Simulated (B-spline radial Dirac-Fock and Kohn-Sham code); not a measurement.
Neutral meitnerium, O5 (5d5/2) edge at 231.9 eV (a computed orbital energy). Method: the first Born approximation on oscillator strengths in a Dirac–Hartree–Slater potential with a Latter tail, continuum alone (no white lines or fine structure) (computed with a B-spline radial code).

Predict the main features of the following plot. Energy-differential cross section of an inner-shell edge in electron energy loss, for the beam voltage and collection angle in the key.

The spectrum shows a delayed maximum about 80 eV above the edge: 150 b/eV just above threshold, 210 b/eV at most and 23 b/eV 300 eV higher, for 60 kV, 50 mrad. Integrated over the first 100 eV that is 17700 b. For 80 kV, 20 mrad the peak is 100 b/eV.

The computed plot:

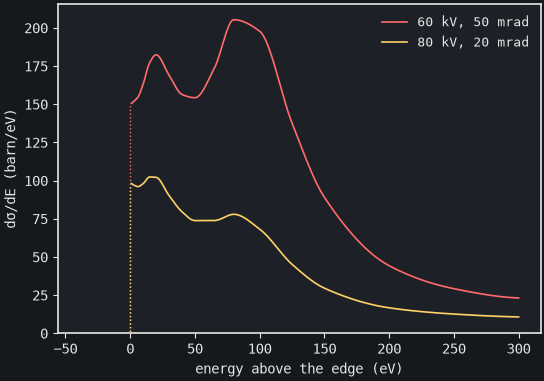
